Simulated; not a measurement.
# Amorphous 78TiO₂–22BaO (mol %): distribution of bond angles

Amorphous 78TiO₂–22BaO (mol %) at 4.03 g/cm³. 89 atoms were melted at 4000 K with the pair potential of Pedone and co-workers (2006) and cooled to 300 K at 100 K/ps. After that cell and atoms were relaxed with PBE, which took the density from 3.95 to 4.03 g/cm³.

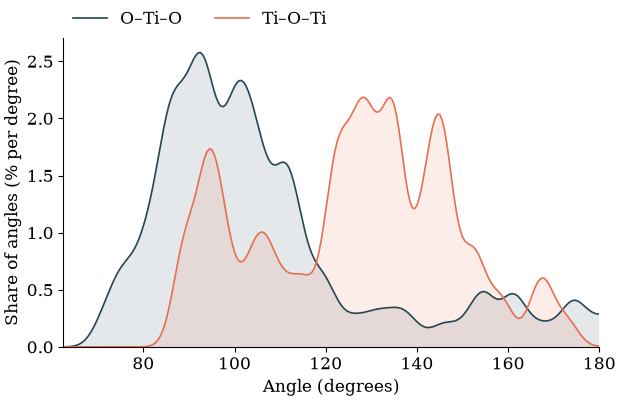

The O–Ti–O angles average 106.7° with a standard deviation of 25.1°; 18 of the 25 Ti atoms have five neighbours, 5 four and 2 six, counted to 2.5 Å. The Ti–O–Ti angles average 126.4° with a standard deviation of 21.7°. The curves are smoothed by 2.5°.

Unless a measurement is named, the values are calculated.

Measured cost: 9.5 min on 4 threads of Arm Neoverse V1, shared host (cell relaxation, PBE, Ba7Ti25O57, 89 atoms, k-mesh 1×1×1, cutoff 420 eV).
